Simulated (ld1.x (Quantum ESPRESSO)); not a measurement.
# Pseudopotential generation for Yb: ultrasoft, PBE

Task: generate the file, and judge it by its errors in other configurations, its logarithmic derivatives, its ghosts and its cutoff.

Method: ld1.x (Quantum ESPRESSO) 7.5, PBE, scalar-relativistic.

## 1. The design

Typed settings, in words:

```
element                 : ytterbium (Yb, Z = 70)
type                    : ultrasoft
frozen core             : [Kr] 4d10
valence charge          : 24
reference configuration : 4f14 5s2 5p6 5d0 6s1.5 6p0.5
partial waves           : 5s (bound): rcut 1.55, rcutus 1.85 bohr; 6s (bound): rcut 1.55, rcutus 1.85 bohr; 5p (bound): rcut 1.90, rcutus 2.10 bohr; 6p (bound): rcut 1.90, rcutus 2.10 bohr; 5d (bound, empty): rcut 2.50, rcutus 3.40 bohr; 5d channel at 0.6 Ry: rcut 2.50, rcutus 3.40 bohr; 4f (bound): rcut 0.65, rcutus 0.70 bohr; 4f channel at 0.85 Ry: rcut 0.65, rcutus 0.70 bohr
local potential         : all-electron potential smoothed inside 1.10 bohr (lloc = -1)
core correction         : not asked for
augmentation charge     : PSQ, inside the norm-conserving radii
```

The nodes and maxima of the atom's own shells, from an earlier all-electron run, set the scale for the radii.

All-electron outer shells of the reference configuration (PBE, scalar-relativistic, ld1.x):

```
shell  level (eV)  outermost node (bohr)  outermost maximum (bohr)
   4p     -339.06                   0.26                      0.48
   4d     -178.74                   0.24                      0.49
   5s      -55.77                   0.58                      1.07
   5p      -28.26                   0.62                      1.24
   6s       -4.39                   1.46                      3.24
   4f       -3.83                      –                      0.49
   6p       -1.47                   1.81                      4.60
   5d       -1.22                   0.70                      2.07
```

## 2. The generation run

Yb.in

```
 &input
   title='Yb', zed=70., rel=1, dft='PBE', iswitch=3,
   config='[Xe] 4f14 5d0 6s1.5 6p0.5',
   nld=4, rlderiv=3.70, eminld=-6.0, emaxld=5.0, deld=0.02
 /
 &inputp
   pseudotype=3, tm=.true., lloc=-1, rcloc=1.10,
   nlcc=.false.,
   which_augfun='PSQ', rmatch_augfun_nc=.true.,
   file_pseudopw='Yb.UPF', file_wfcaegen='ae.wfc', file_wfcncgen='nc.wfc', file_beta='beta', file_chi='chi', file_wfcusgen='us.wfc'
 /
8
5S  1  0   2.00   0.00  1.55  1.85  0.0
6S  2  0   1.50   0.00  1.55  1.85  0.0
5P  2  1   6.00   0.00  1.90  2.10  0.0
6P  3  1   0.50   0.00  1.90  2.10  0.0
5D  3  2   0.00   0.00  2.50  3.40  0.0
5D  3  2   0.00   0.60  2.50  3.40  0.0
4F  4  3  14.00   0.00  0.65  0.70  0.0
4F  4  3   0.00   0.85  0.65  0.70  0.0
 &test
   configts(1)='4f14 5s2 5p6 5d0 6s1.5 6p0.5'
 /
```

On the command line:

```sh
ld1.x < Yb.in > Yb.out
```

What the program wrote to Yb.out (without the banner and most projector matrices):

```text
     Program LD1 v.7.5
     --------------------------- All-electron run ----------------------------

     Yb
     scalar relativistic calculation

     atomic number is 70.00
     dft =PBE   lsd =0 sic =0 latt =0  beta=0.20 tr2=1.0E-14
     Exchange-correlation= PBE
                           (   1   4   3   4   0   0   0)
     mesh =1269 r(mesh) =  99.63413 a.u. xmin = -7.00 dx = 0.01250
     1 Ry =  13.60569312 eV, c = 137.03599908

     n l     nl                  e(Ry)          e(Ha)          e(eV)
     1 0     1S 1( 2.00)     -4501.5446     -2250.7723    -61246.6348
     2 0     2S 1( 2.00)      -762.7151      -381.3576    -10377.2680
     2 1     2P 1( 6.00)      -672.1485      -336.0743     -9145.0468
     3 0     3S 1( 2.00)      -171.9601       -85.9801     -2339.6365
     3 1     3P 1( 6.00)      -144.6644       -72.3322     -1968.2600
     4 0     4S 1( 2.00)       -33.8773       -16.9387      -460.9245
     4 1     4P 1( 6.00)       -24.9202       -12.4601      -339.0568
     3 2     3D 1(10.00)      -111.4581       -55.7290     -1516.4645
     5 0     5S 1( 2.00)        -4.0989        -2.0494       -55.7681
     5 1     5P 1( 6.00)        -2.0771        -1.0386       -28.2606
     4 2     4D 1(10.00)       -13.1372        -6.5686      -178.7403
     4 3     4F 1(14.00)        -0.2813        -0.1406        -3.8270
     5 2     5D 1( 0.00)        -0.0896        -0.0448        -1.2195
     6 0     6S 1( 1.50)        -0.3230        -0.1615        -4.3947
     6 1     6P 1( 0.50)        -0.1081        -0.0541        -1.4708

     final scf error:  7.4E-15 reached in  36 iterations

     Etot =  -28119.512845 Ry,  -14059.756423 Ha, -382585.462539 eV

     Ekin =   30648.141300 Ry,   15324.070650 Ha,  416989.205318 eV
     Encl =  -69220.279427 Ry,  -34610.139714 Ha, -941789.879777 eV
     Eh   =   11038.138072 Ry,    5519.069036 Ha,  150181.519254 eV
     Exc  =    -585.512790 Ry,    -292.756395 Ha,   -7966.307335 eV

     normalization and overlap integrals

     s(1S/1S) =  1.000000  <r> =   0.0197  <r2> =    0.0005  r(max) =   0.0123
     s(2S/2S) =  1.000000  <r> =   0.0833  <r2> =    0.0082  r(max) =   0.0708
     s(2P/2P) =  1.000000  <r> =   0.0741  <r2> =    0.0067  r(max) =   0.0572
     s(3S/3S) =  1.000000  <r> =   0.2167  <r2> =    0.0537  r(max) =   0.1997
     s(3P/3P) =  1.000000  <r> =   0.2162  <r2> =    0.0542  r(max) =   0.1972
     s(4S/4S) =  1.000000  <r> =   0.4879  <r2> =    0.2688  r(max) =   0.4557
     s(4P/4P) =  1.000000  <r> =   0.5182  <r2> =    0.3057  r(max) =   0.4790
     s(3D/3D) =  1.000000  <r> =   0.1961  <r2> =    0.0451  r(max) =   0.1595
     s(5S/5S) =  1.000000  <r> =   1.2082  <r2> =    1.6463  r(max) =   1.0661
     s(5P/5P) =  1.000000  <r> =   1.4494  <r2> =    2.4012  r(max) =   1.2386
     s(4D/4D) =  1.000000  <r> =   0.5601  <r2> =    0.3644  r(max) =   0.4912
     s(4F/4F) =  1.000000  <r> =   0.7896  <r2> =    0.8784  r(max) =   0.4851
     s(5D/5D) =  1.000000  <r> =   3.5860  <r2> =   16.9814  r(max) =   2.0678
     s(6S/6S) =  1.000000  <r> =   3.8693  <r2> =   17.1104  r(max) =   3.2430
     s(6P/6P) =  1.000000  <r> =   5.6967  <r2> =   37.6581  r(max) =   4.6021

     ------------------------ End of All-electron run ------------------------

     --------------------- Generating US pseudopotential ---------------------

      Generating local potential from pseudized AE potential:
      Matching radius rcloc =   1.1000

      Local pseudo, rcloc= 1.107 Estimated cut-off energy=    20.31 Ry
      Wfc-us  5S rcutus= 1.871  Estimated cut-off energy=    15.54 Ry
      Wfc-us  6S rcutus= 1.871  Estimated cut-off energy=    30.96 Ry
      Wfc-us  5P rcutus= 2.120  Estimated cut-off energy=    18.65 Ry
      Wfc-us  6P rcutus= 2.120  Estimated cut-off energy=    33.35 Ry
      Wfc-us  5D rcutus= 3.409  Estimated cut-off energy=     9.75 Ry
      Wfc-us  5D rcutus= 3.409  Estimated cut-off energy=    17.24 Ry
      Wfc-us  4F rcutus= 0.706  Estimated cut-off energy=   311.92 Ry
      Wfc-us  4F rcutus= 0.706  Estimated cut-off energy=   316.29 Ry

     Q pseudized with Bessel functions
     Expected ecutrho=    1363.1567 due to l1=  3   l2=  3

     ------------------- End of pseudopotential generation -------------------

     [... the all-electron block is printed once more ...]


     Computing logarithmic derivative in   3.69793
     Computing logarithmic derivative in   3.69793
     Computing the partial wave expansion
     R is outside the sphere for l=    0 j= 0.00
     R is outside the sphere for l=    0 j= 0.00
     R is outside the sphere for l=    1 j= 0.00
     R is outside the sphere for l=    1 j= 0.00
     R is outside the sphere for l=    2 j= 0.00
     R is outside the sphere for l=    2 j= 0.00
     R is outside the sphere for l=    3 j= 0.00
     R is outside the sphere for l=    3 j= 0.00

     ---------------------- Testing the pseudopotential ----------------------

     Yb
     scalar relativistic calculation

     atomic number is 70.00   valence charge is 24.00
     dft =PBE   lsd =0 sic =0 latt =0  beta=0.20 tr2=1.0E-14
     mesh =1269 r(mesh) =  99.63413 xmin = -7.00 dx = 0.01250

     n l     nl             e AE (Ry)        e PS (Ry)    De AE-PS (Ry)
     4 3     4F   1(14.00)       -0.28128       -0.28124       -0.00004
     1 0     5S   1( 2.00)       -4.09888       -4.09884       -0.00004
     2 1     5P   1( 6.00)       -2.07712       -2.07709       -0.00003
     3 2     5D   1( 0.00)       -0.08963       -0.08962       -0.00001
     2 0     6S   1( 1.50)       -0.32301       -0.32300       -0.00001
     3 1     6P   1( 0.50)       -0.10810       -0.10810       -0.00000

     eps = 2.2E-15  iter = 15

     Etot =  -28119.512845 Ry,  -14059.756423 Ha, -382585.462539 eV
     Etotps =  -494.580128 Ry,    -247.290064 Ha,   -6729.105444 eV

     Ekin =     425.539838 Ry,     212.769919 Ha,    5789.764445 eV
     Encl =   -1305.568624 Ry,    -652.784312 Ha,  -17763.166052 eV
     Ehrt =     483.117444 Ry,     241.558722 Ha,    6573.147684 eV
     Ecxc =     -44.492335 Ry,     -22.246168 Ha,    -605.349063 eV
     Epseu=     -53.176450 Ry,     -26.588225 Ha,    -723.502458 eV

     ---------------------- End of pseudopotential test ----------------------
```

Run time: 3.2 s. Hardware: 1 thread of Neoverse-V2, shared host. (Generation and the later configuration tests together.)

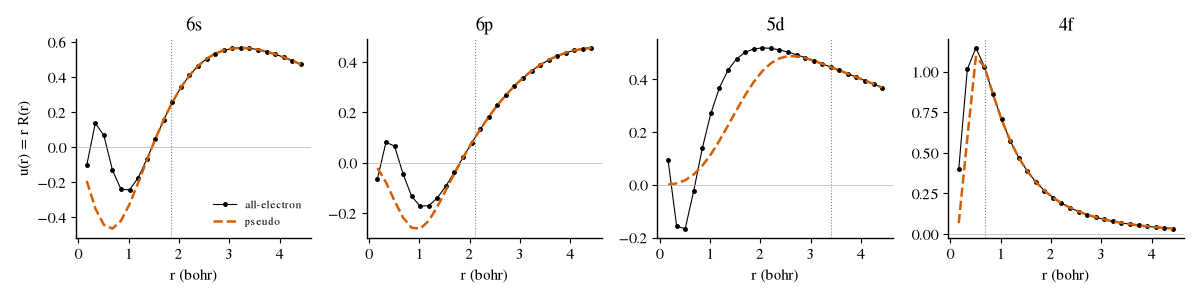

All-electron and pseudo partial waves (6s, 6p, 5d, 4f), with the matching radii dotted. The curves join 26 sampled radii, too few to resolve the innermost nodes.

(Part 1 of 2 ends here.)
